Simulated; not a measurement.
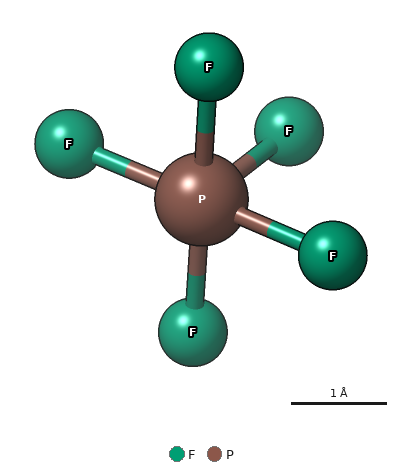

Figure 1. The structure as given in the input (ball-and-stick view, seen at a tilt).

Single-point calculation, with input and output: PF₅ (charge −1)

- system: PF₅, charge −1, multiplicity 2
- method: RPA (PBE)/def2-SVP, UKS

The geometry was optimised with r2SCAN/def2-SVP.

Input file:
```yaml
crystal:
  periodic: [false, false, false]
  atoms:
    - {symbol: F, position_ang: [-0.631027, -1.257370, 0.962380]}
    - {symbol: P, position_ang: [0.226845, -0.091872, 0.104996]}
    - {symbol: F, position_ang: [-1.166176, 0.472452, -0.539894]}
    - {symbol: F, position_ang: [0.398539, -1.163729, -1.179997]}
    - {symbol: F, position_ang: [1.100743, 1.067138, -0.744974]}
    - {symbol: F, position_ang: [0.071075, 0.973391, 1.397480]}
basis:
  gaussian:
    orbitals: def2-SVP
total_charge: -1
magnetization:
  spin_polarized: true
  initial_magnetization: 1
hamiltonian:
  xc: pbe
correlation:
  method: rpa
  frozen_orbitals: {F: 1, P: 5}
```

Run on 1 thread of Arm Neoverse V1, 112 GiB of memory available, shared host.

Command:
```bash
dft run in.yaml --threads 1 --pin off --max-ram 3480MiB --events-out events.jsonl --progress --plain --runs-dir runs
```

Log:
```
Functional definition: PBE
  name "PBE"
  parameter kappa = 0.804
  parameter beta = 0.06672455060314922
  exchange = pbe_x(kappa = kappa, mu = beta*pi^2/3)
  correlation = pbe_c(beta = beta)
804 factors; integrals over basis functions are off by at most 7.8e-4 eV
mean field evaluation 1: about -22844.3054 eV, gradient 2.6e1 eV
mean field evaluation 2: about -22844.3105 eV, gradient 2.6e1 eV
mean field evaluation 4: about -22846.5078 eV, gradient 3.3e0 eV
mean field evaluation 8: about -22846.5398 eV, gradient 5.2e-2 eV
mean field evaluation 16: about -22846.5398 eV, gradient 1.9e-5 eV
mean field -22846.53979998 eV, -839.5948517082 hartree, gradient 7.3e-6 eV, S^2 0.751294; 0 other end points of the search recorded, 0 dependent functions left out
10 core orbitals not correlated: weight in the atoms' cores, before any rotation towards them, 1.000 or more for the frozen orbitals, at most 0.000 for the correlated occupied ones
reference -22789.18276613 eV, -837.4870195923 hartree; 21, 20 occupied and 57, 58 virtual orbitals, 804 factors
Total energy: -22830.40595771 eV, -839.0019439408 hartree
```

Summary:

| quantity | value |
| --- | --- |
| outcome | converged |
| total energy | −839.001944 hartree |
| SCF energy | −839.594852 hartree |
| correlation energy | −1.514924 hartree |
| basis functions | 88 |
| ⟨S²⟩ | 0.751 |
| SCF solution under orbital rotations | stable |
| wall time | 6 s |
| peak memory | 0.17 GiB |
